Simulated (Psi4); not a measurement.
## Geometry relaxation, with input and output: SiH$_{3}$O

System: SiH$_{3}$O, multiplicity 2.
Method: TPSS/3-21G, UKS, dispersion D3(BJ) (Psi4 1.11).

The run did not end well. The geometry comes from this level: GFN2-xTB (4 decimals).

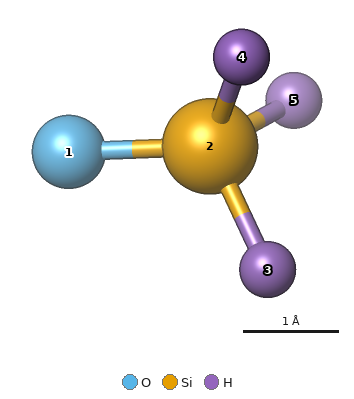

*The starting structure (ball-and-stick view, seen at a tilt; atoms are numbered from 1 in the order of the input).*

Bond lengths as drawn: H–Si 1.49 to 1.50 Å and O–Si 1.53 Å.

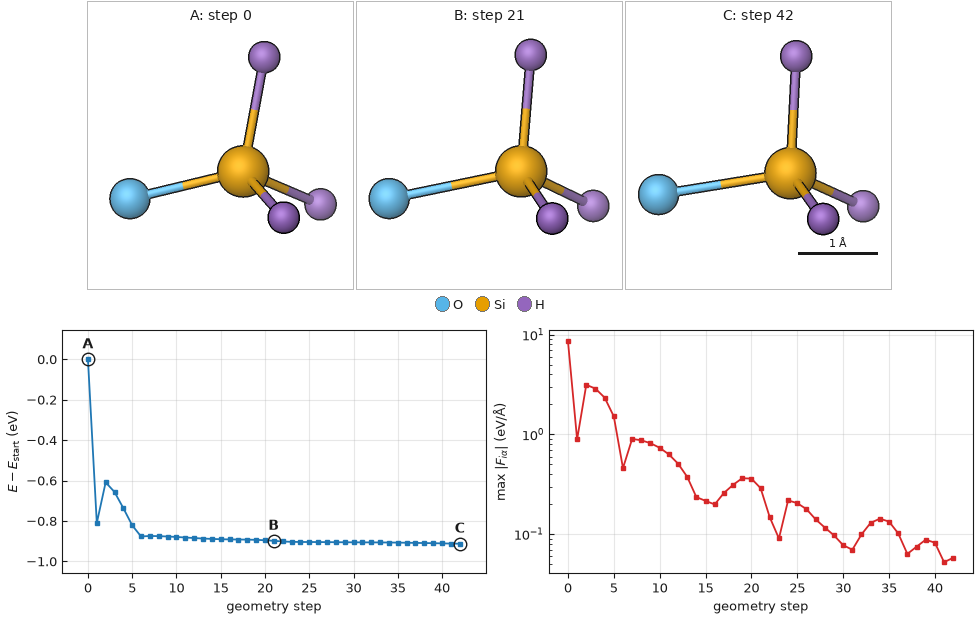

*Frames of the relaxation (ball-and-stick view, seen at a tilt) above the curves, on which the letters mark them (steps are counted from 0).*

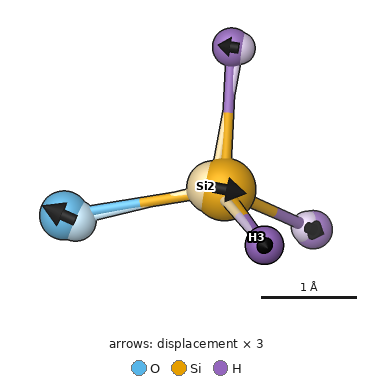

*Start (faint) and end (solid) with the displacements as black arrows, magnified 3 times (ball-and-stick view, seen at a tilt). The two geometries are laid on each other by the best rigid fit.*

The run was cut off at its time limit before the relaxation converged, so the last structure is only a point on the way. After 42 geometry steps the energy has fallen by 0.912 eV. Largest force component: 8.7 eV/Å at the start, 0.058 eV/Å at the end. O1 moves most after the best rigid fit: 0.13 Å. By element the largest moves are O 0.13 Å, Si 0.12 Å, H 0.08 Å. Among the contacts that change: O1–Si2 1.530 → 1.747 Å, Si2–H3 1.490 → 1.495 Å. Among the angles that change: O1–Si2–H4 114.5° → 102.7°, H3–Si2–H5 104.2° → 110.6°, H4–Si2–H5 102.6° → 108.0°. (Atoms are counted from 1 in the order of the input.)

These pictures come from the run below.

### Input file (run.py)
```python
import numpy as np
from ase.calculators.psi4 import Psi4
from ase.io import read
from ase.optimize import FIRE

a = read('h3osi.sdf')
calc = Psi4(atoms=a, method='tpss-d3(bj)', basis='3-21G', memory='1600MB', num_threads=1, charge=0, multiplicity=2, label='psi4-calc', reference='uks')
a.calc = calc

opt = FIRE(a)
done = opt.run(fmax=0.02, steps=60)
print('converged:', done)
for s, p in zip(a.symbols, a.positions):
    print(f'{s:2s} {p[0]:12.6f} {p[1]:12.6f} {p[2]:12.6f}')
```

### File h3osi.sdf
```

     RDKit          3D

  5  4  0  0  0  0  0  0  0  0999 V2000
   -1.4166    0.2678    0.6902 O   0  0  0  0  0  1  0  0  0  0  0  0
   -0.0659    0.0078    0.0199 Si  0  0  0  0  0  4  0  0  0  0  0  0
   -0.1206   -0.2424   -1.4475 H   0  0  0  0  0  0  0  0  0  0  0  0
    0.6859   -1.1593    0.5729 H   0  0  0  0  0  0  0  0  0  0  0  0
    0.9172    1.1260    0.1645 H   0  0  0  0  0  0  0  0  0  0  0  0
  2  1  1  0
  3  2  1  0
  4  2  1  0
  5  2  1  0
M  RAD  1   1   2
M  END
$$$$
```

Run as:
```bash
python run.py
```

### The program's output
```
gradient() will perform analytic gradient computation.

   => Loading Basis Set <=

    Name: 3-21G
    Role: ORBITAL
    Keyword: BASIS

   => TPSS-D3(BJ): Empirical Dispersion <=

        s6 =       1.000000
        s8 =       1.943500
        a1 =       0.453500
        a2 =       4.475200

         ---------------------------------------------------------
                                   SCF
                              UKS Reference
                        1 Threads,   1525 MiB Core
         ---------------------------------------------------------

  ==> Geometry <==

    Molecular point group: c1
    Full point group: C1

    Geometry (in Angstrom), charge = 0, multiplicity = 2:

       Center              X                  Y                   Z               Mass
    ------------   -----------------  -----------------  -----------------  -----------------
         O           -1.038301768842     0.123847082983     0.558164153047    15.994914619570
         SI           0.490870810972    -0.051881553465    -0.269156865652    27.976926534650
         H            0.342953888271    -0.348232565800    -1.727714805702     1.007825032230
         H            1.075184173846    -1.266104516819     0.398280218641     1.007825032230
         H            1.434035116259     1.089010670341    -0.057320127653     1.007825032230

  Running in c1 symmetry.

  Rotational constants: A =      2.83019  B =      0.44681  C =      0.44518 [cm^-1]
  Rotational constants: A =  84846.90462  B =  13394.94423  C =  13346.24438 [MHz]
  Nuclear repulsion =   54.186546848164298

  Charge       = 0
  Multiplicity = 2
  Electrons    = 25
  Nalpha       = 13
  Nbeta        = 12

  ==> Algorithm <==

  SCF Algorithm Type is DF.
  DIIS enabled.
  MOM disabled.
  Fractional occupation disabled.
  Guess Type is SAD.
  Energy threshold   = 1.00e-08
  Density threshold  = 1.00e-08
  Integral threshold = 1.00e-12

  ==> Primary Basis <==

  Basis Set: 3-21G
    Blend: 3-21G
    Number of shells: 18
    Number of basis functions: 28
    Number of Cartesian functions: 28
    Spherical Harmonics?: false
    Max angular momentum: 1

  ==> DFT Potential <==

   => LibXC <=

    Version 7.1.2

   => Composite Functional: TPSS-D3BJ2B <=

    TPSS Meta-GGA XC Functional

    Deriv               =              1
    GGA                 =           TRUE
    Meta                =           TRUE

    Exchange Hybrid     =          FALSE
    MP2 Hybrid          =          FALSE

   => Exchange Functionals <=

    1.0000   XC_MGGA_X_TPSS

   => Correlation Functionals <=

    1.0000   XC_MGGA_C_TPSS

   => LibXC Density Thresholds  <==

    XC_MGGA_C_TPSS:  1.00E-15
    XC_MGGA_X_TPSS:  1.00E-15

   => Molecular Quadrature <=

    Radial Scheme          =       TREUTLER
    Pruning Scheme         =           NONE
    Nuclear Scheme         =       TREUTLER

    Blocking Scheme        =         OCTREE
    BS radius alpha        =              1
    Pruning alpha          =              1
    Radial Points          =             75
    Spherical Points       =            302
    Total Points           =         108810
    Total Blocks           =            884
    Max Points             =            256
    Max Functions          =             28
    Weights Tolerance      =       1.00E-15

   => Loading Basis Set <=

    Name: (3-21G AUX)
    Role: JKFIT
    Keyword: DF_BASIS_SCF

  ==> Integral Setup <==

  DFHelper Memory: AOs need 0.003 GiB; user supplied 0.935 GiB.
  SCF_SUBTYPE=INCORE selected. In-core MEM_DF algorithm will be used.
  Using in-core AOs.

  ==> MemDFJK: Density-Fitted J/K Matrices <==

    J tasked:                   Yes
    K tasked:                    No
    wK tasked:                   No
    Memory [MiB]:               957
    Algorithm:                 Core
    Schwarz Cutoff:           1E-12
    Mask sparsity (%):       0.2551
    Fitting Condition:        1E-10

   => Auxiliary Basis Set <=

  Basis Set: (3-21G AUX)
    Blend: DEF2-UNIVERSAL-JKFIT
    Number of shells: 81
    Number of basis functions: 308
    Number of Cartesian functions: 308
    Spherical Harmonics?: false
    Max angular momentum: 4

  Cached 100.0% of DFT collocation blocks in 0.183 [GiB].

  Minimum eigenvalue in the overlap matrix is 3.6443839057E-02.
  Reciprocal condition number of the overlap matrix is 1.0968219431E-02.
    Using symmetric orthogonalization.

  ==> Pre-Iterations <==

  SCF Guess: Superposition of Atomic Densities via on-the-fly atomic UHF (no occupation information).

   -------------------------
    Irrep   Nso     Nmo
   -------------------------
     A         28      28
   -------------------------
    Total      28      28
   -------------------------

  ==> Iterations <==

                           Total Energy        Delta E     RMS |[F,P]|

   @DF-UKS iter SAD:  -363.97927859386147   -3.63979e+02   0.00000e+00
   @DF-UKS iter   1:  -364.46225942599989   -4.82981e-01   1.38973e-02 ADIIS/DIIS
   @DF-UKS iter   2:  -364.11431576952026    3.47944e-01   3.34328e-02 ADIIS/DIIS
   @DF-UKS iter   3:  -364.52818754211495   -4.13872e-01   2.83187e-03 ADIIS/DIIS
   @DF-UKS iter   4:  -364.53087631389428   -2.68877e-03   8.61486e-04 ADIIS/DIIS
   @DF-UKS iter   5:  -364.53123896667950   -3.62653e-04   2.05672e-04 ADIIS/DIIS
   @DF-UKS iter   6:  -364.53126163538377   -2.26687e-05   7.77964e-05 DIIS
   @DF-UKS iter   7:  -364.53126498679120   -3.35141e-06   5.54994e-06 DIIS
   @DF-UKS iter   8:  -364.53126503328264   -4.64914e-08   1.66564e-06 DIIS
   @DF-UKS iter   9:  -364.53126504722974   -1.39471e-08   8.75903e-07 DIIS
   @DF-UKS iter  10:  -364.53126505878470   -1.15550e-08   7.27566e-07 DIIS
```

### Standard output
```
Step     Time          Energy          fmax
FIRE:    0 20:39:19    -9918.488458        9.232603
FIRE:    1 20:39:30    -9919.298185        1.052307
FIRE:    2 20:39:38    -9919.096823        3.410408
FIRE:    3 20:39:46    -9919.144524        3.135711
FIRE:    4 20:39:53    -9919.224719        2.573641
FIRE:    5 20:39:59    -9919.309567        1.707889
FIRE:    6 20:40:06    -9919.364734        0.589235
FIRE:    7 20:40:14    -9919.362166        1.028571
FIRE:    8 20:40:22    -9919.363087        0.996671
FIRE:    9 20:40:30    -9919.364815        0.934257
FIRE:   10 20:40:37    -9919.367141        0.844031
FIRE:   11 20:40:44    -9919.369788        0.729890
FIRE:   12 20:40:51    -9919.372459        0.596822
FIRE:   13 20:40:58    -9919.374874        0.451004
FIRE:   14 20:41:06    -9919.376823        0.300683
FIRE:   15 20:41:12    -9919.378312        0.224397
FIRE:   16 20:41:19    -9919.379228        0.270888
FIRE:   17 20:41:25    -9919.379742        0.334416
FIRE:   18 20:41:32    -9919.380292        0.379451
FIRE:   19 20:41:38    -9919.381394        0.392619
FIRE:   20 20:41:44    -9919.383414        0.377876
FIRE:   21 20:41:51    -9919.386301        0.299138
FIRE:   22 20:41:57    -9919.389356        0.171725
FIRE:   23 20:42:03    -9919.391357        0.117278
FIRE:   24 20:42:09    -9919.391927        0.279584
FIRE:   25 20:42:16    -9919.392076        0.264512
FIRE:   26 20:42:22    -9919.392347        0.235420
FIRE:   27 20:42:28    -9919.392691        0.194446
FIRE:   28 20:42:35    -9919.393052        0.145047
FIRE:   29 20:42:41    -9919.393378        0.110019
FIRE:   30 20:42:48    -9919.393637        0.094710
FIRE:   31 20:42:54    -9919.393831        0.097617
FIRE:   32 20:43:00    -9919.394008        0.113203
FIRE:   33 20:43:07    -9919.394228        0.130651
FIRE:   34 20:43:13    -9919.394563        0.144466
FIRE:   35 20:43:19    -9919.395069        0.134987
FIRE:   36 20:43:26    -9919.395741        0.116020
FIRE:   37 20:43:32    -9919.396494        0.090047
FIRE:   38 20:43:38    -9919.397218        0.080992
FIRE:   39 20:43:45    -9919.397945        0.112005
FIRE:   40 20:43:51    -9919.398834        0.107888
FIRE:   41 20:43:57    -9919.399835        0.053457
FIRE:   42 20:44:03    -9919.400562        0.059975
```

### Trajectory as extended XYZ (Å, eV, eV/Å), 19 of the 43 frames kept, from step=0 to step=42
```
5
Properties=species:S:1:pos:R:3:forces:R:3 step=0 energy=-9918.48854
O    -1.4166    0.2678    0.6902   -8.2092   1.2952   3.5833
Si   -0.0659    0.0078    0.0199    8.6675  -0.9525  -3.0345
H    -0.1206   -0.2424   -1.4475   -0.4082  -0.1354  -0.4120
H     0.6859   -1.1593    0.5729   -0.1104  -0.4751   0.0169
H     0.9172    1.1260    0.1645    0.0603   0.2674  -0.1542
5
Properties=species:S:1:pos:R:3:forces:R:3 step=2 energy=-9919.09690
O    -1.6302    0.2895    0.7812    1.9960  -0.5183  -0.9875
Si    0.0608   -0.0041   -0.0332   -3.1464   0.3106   1.2785
H    -0.1727   -0.2494   -1.4512   -0.0684  -0.1549  -0.6940
H     0.6430   -1.1809    0.5943    0.2669  -0.6541   0.3200
H     0.8862    1.1412    0.1774    0.9449   1.0165   0.0853
5
Properties=species:S:1:pos:R:3:forces:R:3 step=5 energy=-9919.30965
O    -1.5857    0.2813    0.7612    1.1509  -0.4021  -0.5605
Si    0.0330    0.0005   -0.0210   -1.5173   0.4103   0.6681
H    -0.1576   -0.2521   -1.4665   -0.0720  -0.1052  -0.2974
H     0.6625   -1.1904    0.5929    0.0032  -0.3043   0.1755
H     0.9152    1.1544    0.1726    0.4296   0.4012   0.0167
5
Properties=species:S:1:pos:R:3:forces:R:3 step=7 energy=-9919.36225
O    -1.5337    0.2679    0.7377   -0.4667  -0.1501   0.2623
Si    0.0009    0.0084   -0.0067    0.9021   0.2516  -0.4252
H    -0.1423   -0.2574   -1.4834   -0.0880  -0.0538   0.1299
H     0.6814   -1.2028    0.5920   -0.2851   0.0641   0.0362
H     0.9471    1.1669    0.1670   -0.0629  -0.1128  -0.0028
5
Properties=species:S:1:pos:R:3:forces:R:3 step=9 energy=-9919.36490
O    -1.5352    0.2674    0.7385   -0.4067  -0.1561   0.2329
Si    0.0019    0.0087   -0.0072    0.8168   0.2397  -0.3850
H    -0.1432   -0.2577   -1.4829   -0.0849  -0.0526   0.1193
H     0.6802   -1.2029    0.5923   -0.2787   0.0629   0.0358
H     0.9463    1.1665    0.1673   -0.0471  -0.0949  -0.0024
5
Properties=species:S:1:pos:R:3:forces:R:3 step=12 energy=-9919.37254
O    -1.5409    0.2656    0.7413   -0.1953  -0.1756   0.1302
Si    0.0055    0.0098   -0.0090    0.5098   0.1922  -0.2436
H    -0.1464   -0.2587   -1.4809   -0.0730  -0.0482   0.0800
H     0.6755   -1.2030    0.5937   -0.2546   0.0586   0.0345
H     0.9434    1.1651    0.1684    0.0115  -0.0280  -0.0004
5
Properties=species:S:1:pos:R:3:forces:R:3 step=14 energy=-9919.37690
O    -1.5459    0.2635    0.7440   -0.0131  -0.1892   0.0431
Si    0.0088    0.0111   -0.0107    0.2353   0.1425  -0.1215
H    -0.1496   -0.2598   -1.4789   -0.0605  -0.0439   0.0431
H     0.6706   -1.2031    0.5951   -0.2308   0.0543   0.0339
H     0.9408    1.1640    0.1694    0.0664   0.0353   0.0024
5
Properties=species:S:1:pos:R:3:forces:R:3 step=16 energy=-9919.37931
O    -1.5515    0.2600    0.7471    0.1799  -0.1970  -0.0467
Si    0.0125    0.0132   -0.0127   -0.0723   0.0766   0.0093
H    -0.1538   -0.2612   -1.4765   -0.0427  -0.0377  -0.0019
H     0.6636   -1.2029    0.5970   -0.1985   0.0481   0.0344
H     0.9380    1.1631    0.1708    0.1297   0.1092   0.0066
5
Properties=species:S:1:pos:R:3:forces:R:3 step=19 energy=-9919.38148
O    -1.5560    0.2517    0.7506    0.3327  -0.1777  -0.1091
Si    0.0158    0.0179   -0.0150   -0.3639  -0.0044   0.1204
H    -0.1608   -0.2635   -1.4729   -0.0102  -0.0251  -0.0579
H     0.6496   -1.2013    0.6005   -0.1440   0.0339   0.0394
H     0.9364    1.1645    0.1730    0.1812   0.1719   0.0096
5
Properties=species:S:1:pos:R:3:forces:R:3 step=21 energy=-9919.38638
O    -1.5529    0.2445    0.7511    0.2475  -0.1375  -0.0564
Si    0.0145    0.0218   -0.0155   -0.2894  -0.0022   0.0758
H    -0.1643   -0.2647   -1.4718    0.0097  -0.0151  -0.0674
H     0.6396   -1.1989    0.6030   -0.1134   0.0223   0.0461
H     0.9393    1.1686    0.1742    0.1418   0.1309   0.0038
5
Properties=species:S:1:pos:R:3:forces:R:3 step=23 energy=-9919.39144
O    -1.5441    0.2354    0.7503   -0.0195  -0.0735   0.0893
Si    0.0097    0.0266   -0.0151    0.0490   0.0498  -0.0843
H    -0.1661   -0.2653   -1.4724    0.0276  -0.0029  -0.0487
H     0.6289   -1.1954    0.6060   -0.0904   0.0130   0.0534
H     0.9462    1.1758    0.1750    0.0312   0.0124  -0.0084
5
Properties=species:S:1:pos:R:3:forces:R:3 step=26 energy=-9919.39243
O    -1.5403    0.2297    0.7516   -0.1206  -0.0412   0.1475
Si    0.0076    0.0297   -0.0160    0.1782   0.0596  -0.1419
H    -0.1668   -0.2657   -1.4732    0.0395   0.0051  -0.0425
H     0.6218   -1.1934    0.6086   -0.0774   0.0158   0.0520
H     0.9499    1.1796    0.1756   -0.0213  -0.0403  -0.0138
5
Properties=species:S:1:pos:R:3:forces:R:3 step=28 energy=-9919.39313
O    -1.5417    0.2292    0.7530   -0.0576  -0.0455   0.1164
Si    0.0085    0.0300   -0.0168    0.0948   0.0415  -0.1016
H    -0.1670   -0.2658   -1.4732    0.0420   0.0057  -0.0502
H     0.6207   -1.1935    0.6093   -0.0748   0.0197   0.0490
H     0.9492    1.1791    0.1757   -0.0064  -0.0225  -0.0121
5
Properties=species:S:1:pos:R:3:forces:R:3 step=30 energy=-9919.39372
O    -1.5434    0.2285    0.7550    0.0209  -0.0502   0.0775
Si    0.0096    0.0305   -0.0180   -0.0089   0.0178  -0.0517
H    -0.1671   -0.2659   -1.4735    0.0454   0.0066  -0.0592
H     0.6191   -1.1935    0.6102   -0.0714   0.0249   0.0448
H     0.9484    1.1785    0.1759    0.0118  -0.0003  -0.0099
5
Properties=species:S:1:pos:R:3:forces:R:3 step=33 energy=-9919.39431
O    -1.5449    0.2268    0.7587    0.1149  -0.0529   0.0306
Si    0.0105    0.0314   -0.0201   -0.1299  -0.0129   0.0062
H    -0.1664   -0.2658   -1.4748    0.0498   0.0081  -0.0664
H     0.6160   -1.1928    0.6123   -0.0667   0.0327   0.0378
H     0.9478    1.1780    0.1760    0.0292   0.0237  -0.0064
5
Properties=species:S:1:pos:R:3:forces:R:3 step=35 energy=-9919.39515
O    -1.5439    0.2253    0.7615    0.1235  -0.0480   0.0254
Si    0.0099    0.0322   -0.0217   -0.1336  -0.0173   0.0080
H    -0.1647   -0.2653   -1.4767    0.0505   0.0089  -0.0606
H     0.6135   -1.1916    0.6140   -0.0648   0.0353   0.0340
H     0.9482    1.1783    0.1758    0.0217   0.0198  -0.0050
5
Properties=species:S:1:pos:R:3:forces:R:3 step=37 energy=-9919.39658
O    -1.5402    0.2234    0.7646    0.0632  -0.0354   0.0536
Si    0.0078    0.0331   -0.0234   -0.0421  -0.0011  -0.0351
H    -0.1616   -0.2642   -1.4799    0.0474   0.0093  -0.0437
H     0.6105   -1.1894    0.6160   -0.0633   0.0331   0.0319
H     0.9496    1.1793    0.1754   -0.0075  -0.0071  -0.0049
5
Properties=species:S:1:pos:R:3:forces:R:3 step=40 energy=-9919.39891
O    -1.5329    0.2193    0.7732   -0.0244  -0.0115   0.0821
Si    0.0036    0.0352   -0.0283    0.0796   0.0166  -0.0709
H    -0.1547   -0.2617   -1.4864    0.0353   0.0072  -0.0283
H     0.6020   -1.1839    0.6214   -0.0500   0.0211   0.0245
H     0.9503    1.1804    0.1748   -0.0423  -0.0341  -0.0054
5
Properties=species:S:1:pos:R:3:forces:R:3 step=42 energy=-9919.40064
O    -1.5304    0.2155    0.7840    0.0579  -0.0052   0.0076
Si    0.0026    0.0371   -0.0345   -0.0507  -0.0170   0.0271
H    -0.1499   -0.2597   -1.4919    0.0235   0.0046  -0.0380
H     0.5916   -1.1791    0.6270   -0.0233   0.0067   0.0098
H     0.9467    1.1792    0.1748   -0.0096   0.0099  -0.0046
```

### Outcome

```csv
quantity,value
outcome,stopped at the time limit
basis functions,28
hardware,"1 thread of INTEL XEON PLATINUM @ 2.30GHz (Emerald Rapids), 24 GiB of memory available, shared host"
wall time,5 min
peak memory,1 GiB
```

### What went wrong

The run was cut off by its time limit, so the output is incomplete.
